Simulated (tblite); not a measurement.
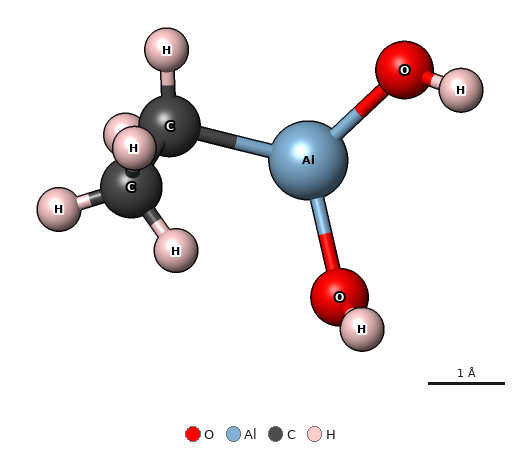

Fig. 1: The starting structure (ball-and-stick view, seen on its broad side). Sticks mark near contacts. Bond lengths as drawn: Al–C 1.94 Å, Al–O 1.87 Å, C–C 1.44 Å, C–H 1.03 to 1.05 Å and H–O 0.95 to 0.98 Å.

C2H7AlO2: geometry relaxation

The run: geometry relaxation of C2H7AlO2, SMILES C[CH2][Al]([OH])[OH]. Method and program: GFN2-xTB geometry optimisation, gas phase (tblite 0.8.0).

The input
```
{"job": {"kind": "relax", "xc": "GFN2-xTB", "basis": "xTB"}, "charge": 0, "multiplicity": 1}
O      2.746494    -1.252862     0.107439
Al     1.329392    -0.113464    -0.339744
O      1.374204     1.617359     0.370896
C     -0.418711    -0.947017    -0.429602
C     -0.555247    -1.922722     0.626352
H      3.040277    -1.408361     0.999445
H      1.964231     1.877929     1.102329
H     -0.572061    -1.395677    -1.346237
H     -1.149156    -0.197939    -0.305113
H     -1.039578    -2.762265     0.285953
H      0.387663    -2.195830     0.966119
H     -1.066356    -1.517383     1.421778
```

The first line tells a small driver script what to run in tblite; the rest is the geometry in Å.

Hardware: 1 CPU thread, shared host.

Command:
```bash
OMP_NUM_THREADS=1 python <driver script> task.json out
```

Output
```
step      E/eV     max force
  0    -465.16236    4.241
  1    -465.87372    2.880
  2    -466.36967    0.847
  3    -466.40567    0.741
  4    -466.48876    0.594
  5    -466.52106    0.508
  6    -466.54312    0.432
  7    -466.56781    0.528
  8    -466.59845    0.647
  9    -466.63194    0.693
 10    -466.67111    0.569
 11    -466.71996    0.597
 12    -466.76781    0.601
 13    -466.80324    0.508
 14    -466.82243    1.017
 15    -466.81904    1.274
 16    -466.86434    0.443
 17    -466.87984    0.356
 18    -466.90822    0.645
 19    -466.92491    0.336
 20    -466.94330    0.464
 21    -466.95537    0.332
 22    -466.96332    0.244
 23    -466.97511    0.382
 24    -466.98976    0.246
 25    -466.99535    0.199
 26    -466.99987    0.201
 27    -467.00695    0.269
 28    -467.01422    0.290
 29    -467.01863    0.202
 30    -467.02081    0.267
 31    -467.02296    0.120
 32    -467.02548    0.126
 33    -467.02855    0.176
 34    -467.02990    0.131
 35    -467.03113    0.081
 36    -467.03190    0.077
 37    -467.03326    0.092
 38    -467.03472    0.077
 39    -467.03599    0.066
 40    -467.03688    0.084
 41    -467.03760    0.094
 42    -467.03854    0.113
 43    -467.04004    0.125
 44    -467.04192    0.122
 45    -467.04382    0.129
 46    -467.04548    0.100
 47    -467.04661    0.076
 48    -467.04740    0.071
 49    -467.04816    0.081
 50    -467.04893    0.092
 51    -467.04969    0.088
 52    -467.05034    0.071
 53    -467.05097    0.059
 54    -467.05166    0.095
 55    -467.05235    0.098
 56    -467.05297    0.075
 57    -467.05337    0.040
 58    -467.05357    0.040
 59    -467.05375    0.057
 60    -467.05399    0.065
 61    -467.05421    0.055
 62    -467.05439    0.037
 63    -467.05457    0.038
 64    -467.05476    0.059
 65    -467.05499    0.056
 66    -467.05522    0.058
 67    -467.05544    0.039
 68    -467.05567    0.049
 69    -467.05591    0.066
 70    -467.05628    0.084
 71    -467.05682    0.085
 72    -467.05738    0.055
 73    -467.05791    0.056
 74    -467.05846    0.059
 75    -467.05881    0.045
 76    -467.05906    0.074
 77    -467.05921    0.040
 78    -467.05947    0.035
 79    -467.05966    0.075
 80    -467.05992    0.085
 81    -467.06030    0.073
 82    -467.06081    0.069
 83    -467.06149    0.073
 84    -467.06251    0.097
 85    -467.06387    0.098
 86    -467.06552    0.161
 87    -467.06720    0.108
 88    -467.06911    0.259
 89    -467.06960    0.250
 90    -467.07110    0.272
 91    -467.07266    0.062
 92    -467.07310    0.212
 93    -467.07422    0.102
 94    -467.07564    0.143
 95    -467.07649    0.102
 96    -467.07708    0.049
 97    -467.07711    0.092
 98    -467.07755    0.051
 99    -467.07783    0.039
100    -467.07858    0.051
101    -467.07901    0.061
102    -467.07953    0.067
103    -467.08033    0.071
104    -467.08027    0.130
105    -467.08162    0.100
106    -467.08220    0.070
107    -467.08276    0.075
108    -467.08301    0.043
109    -467.08314    0.050
110    -467.08323    0.036
111    -467.08333    0.030
112    -467.08341    0.026
113    -467.08348    0.023
114    -467.08354    0.019
115    -467.08361    0.023
116    -467.08370    0.031
117    -467.08384    0.036
118    -467.08403    0.033
119    -467.08420    0.030
120    -467.08432    0.027
121    -467.08440    0.027
122    -467.08447    0.022
123    -467.08455    0.023
124    -467.08461    0.032
125    -467.08468    0.032
126    -467.08476    0.026
127    -467.08482    0.019
128    -467.08486    0.016
129    -467.08488    0.014
130    -467.08490    0.012
131    -467.08492    0.010
132    -467.08494    0.008
```

Trajectory as extended XYZ (Å, eV, eV/Å), 9 of the 28 frames kept, from step=0 to step=132
```
12
Properties=species:S:1:pos:R:3:forces:R:3 step=0 energy=-465.16236
O     2.7465   -1.2529    0.1074   -2.0400   1.6840  -0.6500
Al    1.3294   -0.1135   -0.3397    3.0280   1.3980   2.6190
O     1.3742    1.6174    0.3709    0.6460  -2.2600  -0.3620
C    -0.4187   -0.9470   -0.4296    0.4990   1.9440  -0.9990
C    -0.5552   -1.9227    0.6264    0.6540  -0.5570   0.7620
H     3.0403   -1.4084    0.9994    0.1140  -0.0100  -0.2040
H     1.9642    1.8779    1.1023   -0.6330  -0.1800  -0.9260
H    -0.5721   -1.3957   -1.3462   -0.4840  -0.9360  -2.2420
H    -1.1492   -0.1979   -0.3051   -0.9910   1.1410  -0.1750
H    -1.0396   -2.7623    0.2860   -1.2680  -2.1050  -0.6190
H     0.3877   -2.1958    0.9661    1.6610  -0.9110   0.8320
H    -1.0664   -1.5174    1.4218   -1.1870   0.7900   1.9630
12
Properties=species:S:1:pos:R:3:forces:R:3 step=15 energy=-466.81904
O     2.6194   -1.1273    0.3867   -0.9940   0.7270  -0.3280
Al    1.3898   -0.0616    0.0799   -0.0990  -0.3560  -0.0480
O     1.5244    1.5359    0.4325   -0.0140   0.1240   0.0300
C    -0.3765   -0.8980   -0.4468   -0.5010   0.0540   0.4010
C    -0.6341   -1.9713    0.6110    0.4920  -0.3750   0.4960
H     3.3580   -1.6313    0.6200    0.8780  -0.6780   0.2240
H     1.8598    2.2994    0.8748   -0.0490   0.1760  -0.0630
H    -0.4441   -1.3754   -1.4072    0.4050  -0.1850  -0.6340
H    -1.2363   -0.2276   -0.4354    0.1030   0.3830   0.0120
H    -1.2565   -2.8132    0.3353   -0.2790   0.0300  -0.5470
H     0.3174   -2.3956    0.9111    0.1440  -0.2140   0.1230
H    -1.0801   -1.5523    1.4977   -0.0880   0.3140   0.3340
12
Properties=species:S:1:pos:R:3:forces:R:3 step=35 energy=-467.03113
O     2.6611   -1.1119    0.3752    0.0500  -0.0140   0.0410
Al    1.4283   -0.0298    0.2362    0.0310   0.0040   0.0050
O     1.5428    1.5937    0.4825    0.0070  -0.0070  -0.0400
C    -0.2970   -0.9072   -0.3095    0.0060   0.0120   0.0330
C    -0.6962   -2.0373    0.6439    0.0260  -0.0200   0.0010
H     3.3605   -1.7404    0.4653    0.0360   0.0170   0.0090
H     1.6509    2.5234    0.6166   -0.0330  -0.0230   0.0030
H    -0.1264   -1.3436   -1.2990   -0.0730   0.0350   0.0010
H    -1.1126   -0.1902   -0.4101   -0.0310  -0.0230  -0.0210
H    -1.4841   -2.6604    0.2165   -0.0110   0.0590  -0.0070
H     0.1620   -2.6742    0.8475   -0.0160  -0.0410   0.0010
H    -1.0482   -1.6403    1.5945    0.0080   0.0020  -0.0280
12
Properties=species:S:1:pos:R:3:forces:R:3 step=50 energy=-467.04893
O     2.7637   -1.0844    0.4476    0.0520  -0.0740  -0.0190
Al    1.4855   -0.0693    0.2350   -0.0090  -0.0390   0.0260
O     1.5579    1.5673    0.3919   -0.0340   0.0230   0.0380
C    -0.2732   -0.9091   -0.2763   -0.0040   0.0200  -0.0160
C    -0.7291   -2.0585    0.6242    0.0200   0.0260   0.0200
H     3.4835   -1.6938    0.5267   -0.0460   0.0690   0.0230
H     1.5121    2.4978    0.5501    0.0280   0.0010  -0.0400
H    -0.1788   -1.2896   -1.2972   -0.0200  -0.0130  -0.0340
H    -1.0485   -0.1399   -0.3085    0.0030  -0.0010  -0.0010
H    -1.6025   -2.5610    0.2045    0.0260   0.0100  -0.0070
H     0.0619   -2.7942    0.7520    0.0040  -0.0130  -0.0490
H    -0.9915   -1.6834    1.6095   -0.0210  -0.0070   0.0590
12
Properties=species:S:1:pos:R:3:forces:R:3 step=70 energy=-467.05628
O     2.7519   -1.1044    0.4714    0.0530  -0.0390   0.0210
Al    1.4782   -0.0854    0.2470    0.0150  -0.0020  -0.0080
O     1.5441    1.5532    0.3871    0.0020   0.0450  -0.0040
C    -0.2859   -0.9022   -0.2725   -0.0070   0.0040  -0.0080
C    -0.7276   -2.0694    0.6110    0.0050  -0.0090  -0.0030
H     3.5243   -1.6349    0.6064   -0.0760   0.0350  -0.0030
H     1.5451    2.4940    0.4768    0.0050  -0.0130  -0.0060
H    -0.2178   -1.2534   -1.3067   -0.0240  -0.0110   0.0050
H    -1.0563   -0.1273   -0.2639    0.0150   0.0160  -0.0060
H    -1.6344   -2.5338    0.2190    0.0030   0.0190   0.0040
H     0.0461   -2.8326    0.6611    0.0110   0.0100   0.0080
H    -0.9266   -1.7220    1.6229   -0.0030  -0.0540   0.0000
12
Properties=species:S:1:pos:R:3:forces:R:3 step=85 energy=-467.06387
O     2.7001   -1.0896    0.5744   -0.0720   0.0440  -0.0230
Al    1.4588   -0.0600    0.2384   -0.0450  -0.0060   0.0870
O     1.5671    1.5827    0.2990    0.0070  -0.0510  -0.0550
C    -0.3283   -0.8676   -0.2377    0.0110  -0.0250  -0.0250
C    -0.6911   -2.1123    0.5774    0.0360   0.0320  -0.0320
H     3.4317   -1.6485    0.7819    0.0420  -0.0460   0.0050
H     1.6608    2.5220    0.3305   -0.0170   0.0250  -0.0020
H    -0.3153   -1.1516   -1.2950   -0.0070   0.0260  -0.0040
H    -1.1082   -0.1058   -0.1456    0.0430  -0.0440   0.0550
H    -1.6288   -2.5484    0.2240    0.0380   0.0400   0.0310
H     0.0885   -2.8664    0.4771   -0.0240   0.0260   0.0370
H    -0.7941   -1.8726    1.6353   -0.0110  -0.0210  -0.0750
12
Properties=species:S:1:pos:R:3:forces:R:3 step=100 energy=-467.07858
O     2.6221   -1.0467    0.8179   -0.0320   0.0190  -0.0030
Al    1.4388   -0.0351    0.2788    0.0180  -0.0040   0.0000
O     1.5914    1.5882    0.0465    0.0410  -0.0050   0.0120
C    -0.3739   -0.8021   -0.1353    0.0320   0.0030   0.0370
C    -0.6092   -2.1837    0.4700    0.0200  -0.0240   0.0110
H     3.2339   -1.6936    1.1327    0.0270   0.0010   0.0000
H     1.7827    2.5106   -0.0349   -0.0190  -0.0120  -0.0170
H    -0.5180   -0.8504   -1.2170   -0.0110  -0.0030  -0.0210
H    -1.1285   -0.1032    0.2292   -0.0410   0.0290   0.0080
H    -1.6084   -2.5486    0.2256    0.0160  -0.0120   0.0050
H     0.1179   -2.9005    0.0928   -0.0120   0.0120  -0.0100
H    -0.5076   -2.1530    1.5534   -0.0380  -0.0040  -0.0220
12
Properties=species:S:1:pos:R:3:forces:R:3 step=120 energy=-467.08432
O     2.5781   -1.0329    0.9548   -0.0170   0.0070   0.0020
Al    1.4374   -0.0306    0.3192    0.0030   0.0040  -0.0080
O     1.6755    1.5498   -0.0752   -0.0090  -0.0080  -0.0050
C    -0.4048   -0.7619   -0.0300   -0.0060   0.0010   0.0000
C    -0.5880   -2.2174    0.3925    0.0010   0.0040   0.0060
H     3.2070   -1.6328    1.3251    0.0100   0.0020   0.0000
H     1.8058    2.4557   -0.3095    0.0130   0.0110   0.0050
H    -0.6298   -0.6578   -1.0947    0.0090  -0.0070  -0.0110
H    -1.1410   -0.1325    0.4776    0.0170  -0.0080   0.0200
H    -1.6058   -2.5542    0.1897    0.0020  -0.0130  -0.0070
H     0.1014   -2.8646   -0.1460   -0.0170   0.0060   0.0070
H    -0.3946   -2.3388    1.4563   -0.0060   0.0010  -0.0080
12
Properties=species:S:1:pos:R:3:forces:R:3 step=132 energy=-467.08494
O     2.5786   -1.0231    0.9709   -0.0030   0.0030  -0.0020
Al    1.4383   -0.0325    0.3169    0.0030   0.0050   0.0020
O     1.6705    1.5432   -0.1006    0.0020   0.0000   0.0010
C    -0.4068   -0.7623   -0.0173   -0.0050  -0.0050  -0.0040
C    -0.5932   -2.2237    0.3826   -0.0030  -0.0060   0.0020
H     3.2212   -1.6045    1.3474    0.0000  -0.0010   0.0000
H     1.8286    2.4461   -0.3304    0.0000  -0.0010  -0.0010
H    -0.6451   -0.6379   -1.0772    0.0000   0.0000   0.0020
H    -1.1312   -0.1395    0.5145    0.0030  -0.0020   0.0010
H    -1.6131   -2.5548    0.1798   -0.0010   0.0030  -0.0030
H     0.0889   -2.8659   -0.1701    0.0010   0.0030   0.0020
H    -0.3954   -2.3633    1.4431    0.0020   0.0030  -0.0020
```

Results in brief

| quantity | value |
| --- | --- |
| outcome | converged |
| total energy | −467.0849 eV |
| wall time | 1.3 s |
| peak memory | 0.17 GiB |

Hardware used: one thread of Arm Neoverse V1. The machine was shared with other jobs.
